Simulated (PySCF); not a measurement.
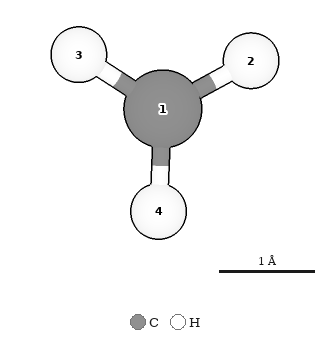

**Figure 1.** The input geometry (ball-and-stick view, seen at a tilt; atoms are numbered from 1 in the order of the input).

**CH$_{3}$: single-point calculation**

CH$_{3}$, multiplicity 2, computed with BHLYP/6-31G*, UKS (PySCF 2.14.0).

The geometry was optimised with PBE0-D4/def2-TZVP.

Input (run.py):
```python
from pyscf import gto, dft

mol = gto.Mole()
mol.atom = 'C -1.365319 1.512694 -0.742464; H -1.872159 0.564331 -0.641221; H -0.852144 1.755484 -1.661297; H -1.372907 2.218975 0.074657'
mol.charge = 0
mol.verbose = 3
mol.spin = 1
mol.max_memory = 1860
mol.basis = '6-31g*'
mol.build()

ks = dft.UKS(mol)
ks.xc = 'bhandhlyp'
ks.conv_tol = 1e-10
ks.grids.level = 5
ks.kernel()
if not ks.converged:
    ks = ks.newton().run(ks.mo_coeff, ks.mo_occ)

e_final = ks.e_tot
print(f'total energy: {e_final:.8f} hartree')
```

Run as:
```bash
OMP_NUM_THREADS=1 python run.py
```

Output:
```
WARN: HOMO -0.178054138978895 >= LUMO -0.178054138978896

converged SCF energy = -39.8090032767905  <S^2> = 0.75488184  2S+1 = 2.0048759
total energy: -39.80900328 hartree
```

Results in brief:

```json
{"quantity": "outcome", "value": "converged"}
{"quantity": "total energy", "value": "−39.809003 hartree"}
{"quantity": "basis functions", "value": "20"}
{"quantity": "⟨S²⟩", "value": "0.755"}
{"quantity": "dipole moment", "value": "0.00 D"}
{"quantity": "hardware", "value": "1 thread of Arm Neoverse V2, 24 GiB of memory available, shared host"}
{"quantity": "wall time", "value": "2.2 s"}
{"quantity": "peak memory", "value": "0.19 GiB"}
```
